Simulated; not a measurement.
# Ga2Si: a trial structure relaxed, part 2 of 3

Where does Ga2Si go from the start given, AlB2 type (P6/mmm, No. 191)?

DFT PBE, scalar-relativistic, plane waves, PAW.

## (4) Rough relaxation on the coarse mesh

input.yaml

```yaml
crystal:
  lattice:
    - [4.5499721231, 0.0, 0.0]
    - [-2.2749860615, 3.9403914451, 0.0]
    - [0.0, 0.0, 3.0283819885]
  atoms:
    - { symbol: Ga, position: [0.3333333333, 0.6666666667, 0.5] }
    - { symbol: Ga, position: [0.6666666667, 0.3333333333, 0.5] }
    - { symbol: Si, position: [0.0, 0.0, 0.0] }
basis:
  ecutwfc: 420
kpoints:
  mp_grid: { grid: [6, 6, 6] }
hamiltonian:
  xc: pbe
scf:
  occupations: { method: gaussian, width: 0.1 }
  lower_state_search: "off"
output:
  forces: true
  stress: true
  eigenvalues: true
relax:
  adjacent_minimum: "off"
  f_tol: 0.04
  max_steps: 70
  cell: { stress_tol: 0.4 }
```

Command:

```console
$ dft run input.yaml --threads 1 --pin off --max-ram 2560MiB --backend cpu --events-out ev --progress --plain --runs-dir out
```

What it wrote:

```text
Warning: RAYON_NUM_THREADS=1 ignored (pool sized by the plan → 1); use --threads N
Engine: dft, x86_64-unknown-linux-gnu
Pseudopotentials: kind: paw
Pseudopotential: Ga, paw, valence charge 13, recommended cutoff 420 eV (normal), Ga.paw
Pseudopotential: Si, paw, valence charge 4, recommended cutoff 420 eV (normal), Si.paw
Functional definition: PBE
  parameter kappa = 0.804
  parameter beta = 0.06672455060314922
  exchange = pbe_x(kappa = kappa, mu = beta*pi^2/3)
  correlation = pbe_c(beta = beta)
Crystal: 3 atoms, lattice volume = 54.295 Å³
Basis set: ecut = 420 eV, 1073 PW (Γ), exchange–correlation on 64×64×48 points (8 copies of the dense FFT grid, shifted against one another)
Bands: 19, of which v1, the nominal top of the filled ones, is band 15 counted from 1 (14 counted from 0)
Symmetry: 24 space group operations
Space group: P6/mmm (ITA 191), of the structure as read, at distance tolerance 3.8e-5 Å
k-points: 28 of 216
Non-local potential: Ga, projectors of the file, l = 0: 2, l = 1: 2, l = 2: 3, l = 3: 1
Non-local potential: Si, projectors of the file, l = 0: 2, l = 1: 2, l = 2: 2
PAW form: soft (Blöchl's): semilocal exchange-correlation on the pseudo side does not see the compensation charge
PAW one-centre angular grid: Ga, 590 points (default); XC on 64 Gauss nodes
PAW one-centre angular grid: Si, 110 points (default); XC on 64 Gauss nodes
Initial density: superposition of atomic densities (neutral atoms: chi_scale 0, normalization atom), corrected by the library's trained network
Initial wavefunctions: pseudopotential atomic-orbital guess
Functional: x = pbe(κ = 0.804, μ = 0.2195149727645171), c = pbe(β = 0.06672455060314922)
SCF iter   1: F=—  HF=-8200.806958 eV  |F-HF|=—  |Δ(HF+E_count)|=         —  Δρ=1.57e-3  dr2=9.42e-4  ethr=1.77e-3  ⟨swp⟩=5.4  Hψ=2537  notcnv=0
preconditioner: auto → none  [metal: Δε(μ)=0.039 eV  Ē_g=14.388 eV  σ=0.100 eV  W_gap=0.21  n_scr=8 (ndim 8)  ℏωp=27.6 eV  f_vac=0.000  D(μ)=1.89/eV (n_scr^D=8)  sad-step TF]
SCF iter   2: F=—  HF=-8200.806441 eV  |F-HF|=—  |Δ(HF+E_count)|=   5.17e-4  Δρ=1.26e-3  dr2=4.15e-4  ethr=3.14e-6  ⟨swp⟩=2.0  Hψ=1080  notcnv=0
SCF iter   3: F=—  HF=-8200.806484 eV  |F-HF|=—  |Δ(HF+E_count)|=   4.34e-5  Δρ=4.99e-4  dr2=7.99e-5  ethr=1.38e-6  ⟨swp⟩=2.0  Hψ=807  notcnv=0
SCF iter   4: F=—  HF=-8200.806524 eV  |F-HF|=—  |Δ(HF+E_count)|=   3.97e-5  Δρ=1.27e-4  dr2=4.96e-6  ethr=2.66e-7  ⟨swp⟩=2.1  Hψ=658  notcnv=0
iter 5 did not close the SCF: its close was put off for the readings that it lacked (scf_convergence_deferred on its scf_iter line)
SCF iter   5: F=-8200.806519 eV  HF=-8200.806519 eV  |F-HF|=3.89e-8  |Δ(HF+E_count)|=   4.96e-6  Δρ=1.42e-5  dr2=5.77e-8  ethr=1.65e-8  ⟨swp⟩=2.1  Hψ=888  notcnv=0
SCF iter   6: F=-8200.806519 eV  HF=-8200.806519 eV  |F-HF|=2.33e-8  |Δ(HF+E_count)|=   2.40e-8  Δρ=6.33e-6  dr2=1.10e-8  ethr=1.92e-10  ⟨swp⟩=3.1  Hψ=2200  notcnv=0
SCF 1 converged in 6 iterations: F = -8200.806519 eV  dr2 = 1.10e-8
relax step   1: F+E_penalty+E_count = -8200.80651866 eV  Δ(F+E_penalty+E_count) = +0.000e0 eV  max|allowed force component| = 8.943e-17 eV/Å  Δτ_max = 0.0000 Å  P = +0.273 GPa  Ω = 54.295 Å³  (6 SCF iters, dr2 threshold 1.00e-7 eV, accepted)
Crystal: 3 atoms, lattice volume = 53.467 Å³
Basis set: ecut = 420 eV, 1047 PW (Γ), exchange–correlation on 64×64×48 points (8 copies of the dense FFT grid, shifted against one another)
Initial density: handed on by an earlier stage of this run
Initial wavefunctions: those handed on with the density
iter 1 solved again at ethr=2.78e-5 eV; its pass at ethr=3.10e-3 eV (dr2=8.35e-3 eV) is discarded
SCF iter   1: F=—  HF=-8200.921563 eV  |F-HF|=—  |Δ(HF+E_count)|=         —  Δρ=3.57e-3  dr2=8.57e-3  ethr=2.78e-5  ⟨swp⟩=1.5  Hψ=3646  notcnv=0
preconditioner: auto → none  [insulator: Δε(μ)=0.112 eV  Ē_g=14.429 eV  σ=0.100 eV  W_gap=0.57  n_scr=8 (ndim 8)  ℏωp=27.8 eV  f_vac=0.000  D(μ)=1.21/eV (n_scr^D=6)  ε∞_Penn≈4.7]
SCF iter   2: F=—  HF=-8200.919373 eV  |F-HF|=—  |Δ(HF+E_count)|=   2.19e-3  Δρ=1.46e-3  dr2=1.34e-3  ethr=2.78e-5  ⟨swp⟩=1.0  Hψ=533  notcnv=0
SCF iter   3: F=—  HF=-8200.919066 eV  |F-HF|=—  |Δ(HF+E_count)|=   3.07e-4  Δρ=1.21e-4  dr2=6.03e-6  ethr=4.47e-6  ⟨swp⟩=2.0  Hψ=678  notcnv=0
SCF iter   4: F=—  HF=-8200.919057 eV  |F-HF|=—  |Δ(HF+E_count)|=   8.86e-6  Δρ=5.82e-5  dr2=9.06e-7  ethr=2.01e-8  ⟨swp⟩=2.0  Hψ=972  notcnv=0
iter 5 did not close the SCF: its close was put off for the readings that it lacked (scf_convergence_deferred on its scf_iter line)
SCF iter   5: F=-8200.919056 eV  HF=-8200.919056 eV  |F-HF|=4.16e-9  |Δ(HF+E_count)|=   5.06e-7  Δρ=1.92e-5  dr2=1.16e-7  ethr=3.02e-9  ⟨swp⟩=2.0  Hψ=955  notcnv=0
SCF iter   6: F=-8200.919056 eV  HF=-8200.919056 eV  |F-HF|=8.26e-10  |Δ(HF+E_count)|=   2.89e-8  Δρ=2.90e-6  dr2=2.15e-9  ethr=3.86e-10  ⟨swp⟩=3.5  Hψ=2504  notcnv=0
SCF 2 converged in 6 iterations: F = -8200.919056 eV  dr2 = 2.15e-9
relax step   2: F+E_penalty+E_count = -8200.91905641 eV  Δ(F+E_penalty+E_count) = -1.125e-1 eV  max|allowed force component| = 8.635e-17 eV/Å  Δτ_max = 0.0000 Å  P = -0.019 GPa  Ω = 53.467 Å³  energy of the carried Pulay correction = +2.069e-4 eV  (6 SCF iters, dr2 threshold 3.00e-7 eV, accepted)
Crystal: 3 atoms, lattice volume = 52.125 Å³
Basis set: ecut = 420 eV, 1023 PW (Γ), exchange–correlation on 64×64×48 points (8 copies of the dense FFT grid, shifted against one another)
iter 1 solved again at ethr=4.27e-5 eV; its pass at ethr=3.10e-3 eV (dr2=1.28e-2 eV) is discarded
SCF iter   1: F=—  HF=-8200.942634 eV  |F-HF|=—  |Δ(HF+E_count)|=         —  Δρ=3.87e-3  dr2=1.28e-2  ethr=4.27e-5  ⟨swp⟩=2.0  Hψ=4126  notcnv=0
preconditioner: auto → none  [metal: Δε(μ)=0.031 eV  Ē_g=14.547 eV  σ=0.100 eV  W_gap=0.17  n_scr=8 (ndim 8)  ℏωp=28.2 eV  f_vac=0.000  D(μ)=2.14/eV (n_scr^D=14)]
SCF iter   2: F=—  HF=-8200.939190 eV  |F-HF|=—  |Δ(HF+E_count)|=   3.44e-3  Δρ=1.60e-3  dr2=1.54e-3  ethr=4.27e-5  ⟨swp⟩=1.8  Hψ=605  notcnv=0
SCF iter   3: F=—  HF=-8200.938956 eV  |F-HF|=—  |Δ(HF+E_count)|=   2.34e-4  Δρ=1.91e-4  dr2=1.88e-5  ethr=5.13e-6  ⟨swp⟩=2.9  Hψ=979  notcnv=0
SCF iter   4: F=—  HF=-8200.938942 eV  |F-HF|=—  |Δ(HF+E_count)|=   1.36e-5  Δρ=1.68e-4  dr2=6.99e-6  ethr=6.25e-8  ⟨swp⟩=3.4  Hψ=1247  notcnv=0
SCF iter   5: F=—  HF=-8200.938942 eV  |F-HF|=—  |Δ(HF+E_count)|=   7.01e-9  Δρ=3.22e-5  dr2=5.05e-7  ethr=2.33e-8  ⟨swp⟩=2.0  Hψ=954  notcnv=0
SCF iter   6: F=-8200.938942 eV  HF=-8200.938942 eV  |F-HF|=9.06e-8  |Δ(HF+E_count)|=   3.78e-8  Δρ=1.29e-5  dr2=9.40e-8  ethr=1.00e-9  ⟨swp⟩=7.5  Hψ=3002  notcnv=0
SCF 3 converged in 6 iterations: F = -8200.938942 eV  dr2 = 9.40e-8
relax step   3: F+E_penalty+E_count = -8200.93894210 eV  Δ(F+E_penalty+E_count) = -1.989e-2 eV  max|allowed force component| = 7.401e-17 eV/Å  Δτ_max = 0.0000 Å  P = +0.819 GPa  Ω = 52.125 Å³  energy of the carried Pulay correction = +5.499e-4 eV  (6 SCF iters, dr2 threshold 3.00e-7 eV, accepted)
[... from here on, the SCF cycles and remarks between the steps are left out ...]
relax step   4: F+E_penalty+E_count = -8200.92265799 eV  Δ(F+E_penalty+E_count) = +1.628e-2 eV  max|allowed force component| = 1.850e-17 eV/Å  Δτ_max = 0.0000 Å  P = +2.220 GPa  Ω = 52.442 Å³  energy of the carried Pulay correction = +4.669e-4 eV  (6 SCF iters, dr2 threshold 3.00e-7 eV, rejected (line search))
relax step   5: F+E_penalty+E_count = -8200.95360289 eV  Δ(F+E_penalty+E_count) = -1.466e-2 eV  max|allowed force component| = 7.710e-17 eV/Å  Δτ_max = 0.0000 Å  P = -1.143 GPa  Ω = 54.172 Å³  energy of the carried Pulay correction = +2.883e-5 eV  (7 SCF iters, accepted)
relax step   6: F+E_penalty+E_count = -8200.96010257 eV  Δ(F+E_penalty+E_count) = -6.500e-3 eV  max|allowed force component| = 9.252e-18 eV/Å  Δτ_max = 0.0000 Å  P = -0.169 GPa  Ω = 53.270 Å³  energy of the carried Pulay correction = +2.558e-4 eV  (6 SCF iters, dr2 threshold 3.00e-7 eV, accepted)
relax step   7: F+E_penalty+E_count = -8200.95503498 eV  Δ(F+E_penalty+E_count) = +5.068e-3 eV  max|allowed force component| = 5.551e-17 eV/Å  Δτ_max = 0.0000 Å  P = +1.562 GPa  Ω = 52.464 Å³  energy of the carried Pulay correction = +4.615e-4 eV  (6 SCF iters, dr2 threshold 3.00e-7 eV, rejected (line search))
relax step   8: F+E_penalty+E_count = -8200.96382396 eV  Δ(F+E_penalty+E_count) = -3.721e-3 eV  max|allowed force component| = 4.626e-17 eV/Å  Δτ_max = 0.0000 Å  P = +0.146 GPa  Ω = 53.199 Å³  energy of the carried Pulay correction = +2.736e-4 eV  (6 SCF iters, accepted)
relax step   9: F+E_penalty+E_count = -8200.94008577 eV  Δ(F+E_penalty+E_count) = +2.374e-2 eV  max|allowed force component| = 5.551e-17 eV/Å  Δτ_max = 0.0000 Å  P = +0.765 GPa  Ω = 53.433 Å³  energy of the carried Pulay correction = +2.139e-4 eV  (5 SCF iters, dr2 threshold 3.00e-7 eV, rejected (line search))
relax step  10: F+E_penalty+E_count = -8200.96458326 eV  Δ(F+E_penalty+E_count) = -7.593e-4 eV  max|allowed force component| = 2.776e-17 eV/Å  Δτ_max = 0.0000 Å  P = +0.093 GPa  Ω = 53.410 Å³  energy of the carried Pulay correction = +2.199e-4 eV  (7 SCF iters, accepted)
relax step  11: F+E_penalty+E_count = -8200.96472536 eV  Δ(F+E_penalty+E_count) = -1.421e-4 eV  max|allowed force component| = 6.476e-17 eV/Å  Δτ_max = 0.0000 Å  P = +0.056 GPa  Ω = 53.393 Å³  energy of the carried Pulay correction = +2.243e-4 eV  (4 SCF iters, dr2 threshold 3.00e-7 eV, accepted)
Basis set: ecut = 420 eV, 1029 PW (Γ), exchange–correlation on 72×72×36 points (8 copies of the dense FFT grid, shifted against one another)
Initial wavefunctions: pseudopotential atomic-orbital guess (no wavefunctions were taken with the density)
iter 1 solved again at ethr=1.66e-7 eV; its pass at ethr=3.10e-3 eV (dr2=4.99e-5 eV) is discarded
SCF iter   1: F=—  HF=-8200.963114 eV  |F-HF|=—  |Δ(HF+E_count)|=         —  Δρ=9.93e-4  dr2=1.25e-5  ethr=1.66e-7  ⟨swp⟩=2.5  Hψ=3699  notcnv=0
preconditioner: auto → none  [insulator: Δε(μ)=0.145 eV  Ē_g=14.560 eV  σ=0.100 eV  W_gap=0.58  n_scr=8 (ndim 8)  ℏωp=27.8 eV  f_vac=0.000  D(μ)=0.89/eV (n_scr^D=6)  ε∞_Penn≈4.7]
SCF iter   2: F=—  HF=-8200.964517 eV  |F-HF|=—  |Δ(HF+E_count)|=   1.40e-3  Δρ=4.98e-4  dr2=3.57e-6  ethr=4.17e-8  ⟨swp⟩=2.0  Hψ=949  notcnv=0
SCF iter   3: F=—  HF=-8200.964974 eV  |F-HF|=—  |Δ(HF+E_count)|=   4.57e-4  Δρ=5.91e-5  dr2=3.13e-7  ethr=1.19e-8  ⟨swp⟩=2.0  Hψ=874  notcnv=0
SCF iter   4: F=—  HF=-8200.964978 eV  |F-HF|=—  |Δ(HF+E_count)|=   3.99e-6  Δρ=8.50e-6  dr2=1.33e-8  ethr=1.04e-9  ⟨swp⟩=2.0  Hψ=952  notcnv=0
SCF iter   5: F=-8200.964978 eV  HF=-8200.964978 eV  |F-HF|=3.46e-8  |Δ(HF+E_count)|=   8.19e-8  Δρ=4.47e-6  dr2=7.51e-10  ethr=6.40e-12  ⟨swp⟩=4.5  Hψ=1840  notcnv=0
SCF 12 converged in 5 iterations: F = -8200.964978 eV  dr2 = 7.51e-10
relax step  12: F+E_penalty+E_count = -8200.96497795 eV  Δ(F+E_penalty+E_count) = -2.526e-4 eV  max|allowed force component| = 6.476e-17 eV/Å  Δτ_max = 0.0000 Å  P = +0.070 GPa  Ω = 53.393 Å³  stress off target by 9.65e-2 GPa  SCF on the basis re-selected at this cell (its energy is not comparable with the rows above)  (5 SCF iters)
basis re-selected at this cell: Δ(F+E_penalty+E_count) = -2.526e-4 eV, ΔP = +0.014 GPa vs the last step (what re-selecting the basis moved, of the pressure what is left beyond the Pulay correction that the steps carried, after the strain that the cell walked since its last selection, with what the two solves' SCF thresholds leave and, on support functions, any second-order correction that the steps lacked; it is no measure of the basis error at this ecutwfc). The dense FFT grid was sized anew with the basis: this SCF ran on 36×36×18 points, the steps before it on 32×32×24, so part of this shift can come from that change (see relax.cell in the input reference). This SCF's stress stands 9.65e-2 GPa from its target on what of the cell is left free (relax.cell.stress_tol is 4.00e-1 GPa) and its largest allowed force component is 6.48e-17 eV/Å (relax.f_tol is 4.00e-2 eV/Å): within both
SCF converged after 5 iterations
Free energy (F): -8200.964978 eV
Harris-Foulkes:  -8200.964978 eV  (|F-HF|=3.46e-8)
Internal energy: -8200.960547 eV  (E = F + TS)
E sigma→0 (E₀):  -8200.962763 eV
Entropy (-TS):   -0.004430 eV (-1.477 meV/atom)
Fermi energy:    9.644878 eV
--- Per-component energies (eV) ---
  E_band       = -55.398274
  E_kinetic    = 267.975291
  E_local      = -3980.017348  (includes V_loc(G=0)·N_el)
  E_nonlocal   = 870.839103
  E_hartree    = 1881.440371
  E_xc         = -193.917811
  E_vxc        = -162.958949  (∫ρ·V_xc dr)
  E_paw        = -4483.645174  (= ΣΔE_a)
  E_vpaw       = -814.115465  (= ΣTr[D̂ρ^β])
  E_aug_tail   = -0.000251  (compensation charges beyond the density's cutoff)
  E_ewald      = -2563.634727
  E_smearing   = -0.004430  (= −TS)
  E_closure    = -0.000000  (closes the sum)
  Σ components = -8200.964978   (vs F -8200.964978, Δ=0.00e0)
--- Forces (eV/Å), atoms counted from 1 ---
  atom   1  Ga     0.00000000    -0.00000000     0.00000000
  atom   2  Ga    -0.00000000     0.00000000     0.00000000
  atom   3  Si    -0.00000000     0.00000000     0.00000000
  max |Σ_I F_I| component: 2.63e-31 eV/Å
--- Stress (GPa, compression-positive) ---
        0.096536      -0.000000      -0.000000
       -0.000000       0.096536       0.000000
        0.000000       0.000000       0.016999
  P = ⅓ Tr σ = 0.0700 GPa (0.700 kbar)
--- Band table (eV; the first three rows and the last of 28) ---
  k-point 0: bands = ["-5.5561", "-5.4432", "-5.2949", "-5.2949", "-5.2235", "-5.2235", "-5.1346", "-5.1346", "-5.0612", "-5.0612", "-2.2465", "4.5562", "6.0608", "6.8935", "6.8935", "7.5114", "7.5114", "17.0954", "19.4517"]
  k-point 1: bands = ["-5.4464", "-5.3095", "-5.2890", "-5.2890", "-5.2147", "-5.2147", "-5.1981", "-5.1981", "-5.1084", "-5.1084", "-1.6560", "5.0963", "6.5898", "7.4474", "7.4474", "8.1364", "8.1364", "12.2731", "18.1286"]
  k-point 2: bands = ["-5.3325", "-5.3325", "-5.2648", "-5.2648", "-5.2385", "-5.2189", "-5.2189", "-5.1789", "-5.1789", "-5.0412", "0.1345", "6.5415", "7.4445", "8.2476", "9.0769", "9.0769", "9.8858", "9.8858", "13.4538"]
  k-point 27: bands = ["-5.4300", "-5.3730", "-5.3297", "-5.3297", "-5.2536", "-5.2536", "-5.2298", "-5.0539", "-4.9744", "-4.9744", "5.0458", "5.2550", "6.0478", "6.0478", "6.7512", "6.7512", "13.0596", "13.4462", "13.4462"]
--- Relaxed structure (11 steps of the walk, 8 accepted, 1 SCFs on fresh bases) ---
  F+E_penalty+E_count = -8200.96497795 eV   max|allowed force component| = 6.476e-17 eV/Å   (the final SCF, on the basis selected at the relaxed cell)
  cell:  # Å, volume = 53.3930 Å³
    - [4.814209038988953, -3.054413410781176e-11, 0.0]
    - [-2.4071045194680254, 4.169227326908375, 0.0]
    - [0.0, 0.0, 2.660135018322933]
  atoms:
    - { symbol: Ga, position: [0.33333333333333326, 0.6666666666666667, 0.5] }
    - { symbol: Ga, position: [0.6666666666666667, 0.33333333333333337, 0.5] }
    - { symbol: Si, position: [-1.51202403722021e-34, 5.973808463480242e-35, 0.0] }
```

Run time: 13 s. Hardware: 1 thread of Intel Xeon 6975P-C (Granite Rapids), shared host; peak memory 0.4 GiB.

Relaxation path:

```
step  E - E(step 1) (eV/cell)  largest force component (eV/Å)  pressure (GPa)  volume (Å³)
   1                   0.0000                          0.0000            0.27        54.29
   2                  -0.1125                          0.0000           -0.02        53.47
   3                  -0.1324                          0.0000            0.82        52.12
   4                  -0.1161                          0.0000            2.22        52.44
   5                  -0.1471                          0.0000           -1.14        54.17
   6                  -0.1536                          0.0000           -0.17        53.27
   7                  -0.1485                          0.0000            1.56        52.46
   8                  -0.1573                          0.0000            0.15        53.20
   9                  -0.1336                          0.0000            0.76        53.43
  10                  -0.1581                          0.0000            0.09        53.41
  11                  -0.1582                          0.0000            0.06        53.39
  12                  -0.1585                          0.0000            0.07        53.39
```

Step 1 is the start. Step 12 repeats the geometry before it on a plane-wave basis chosen anew for that cell, so its energy need not be comparable with the rows above. Steps 4, 7, 9 were tried and not accepted.

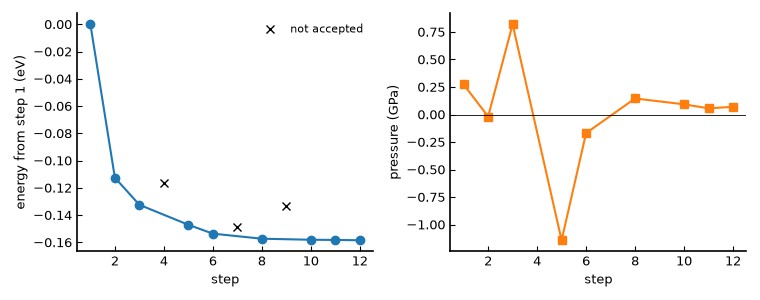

Energy and pressure along the relaxation.

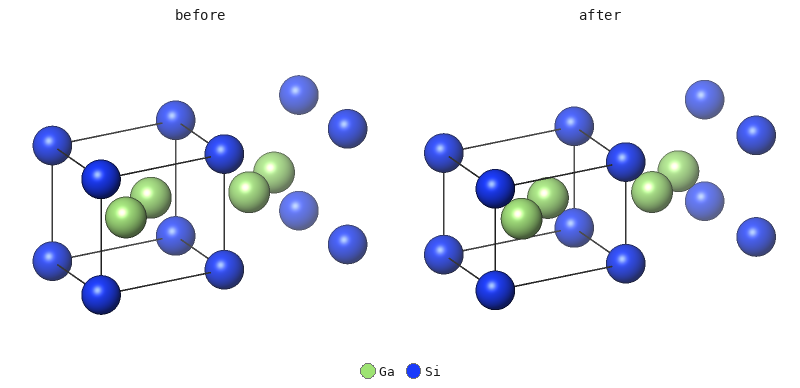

Before and after, at one scale.

|  | before | after | change |
| --- | --- | --- | --- |
| a (Å) | 4.550 | 4.814 | +5.8 % |
| b (Å) | 4.550 | 4.814 | +5.8 % |
| c (Å) | 3.028 | 2.660 | -12.2 % |
| volume (Å³/atom) | 18.10 | 17.80 | -1.7 % |
| shortest distance (Å) | 2.627 | 2.660 | +1.3 % |
| space group (0.01 Å) | P6/mmm | P6/mmm | same |

The run keeps the 24 symmetry operations of the start, so it could not have lowered the symmetry.

(Continued in part 3 of 3.)
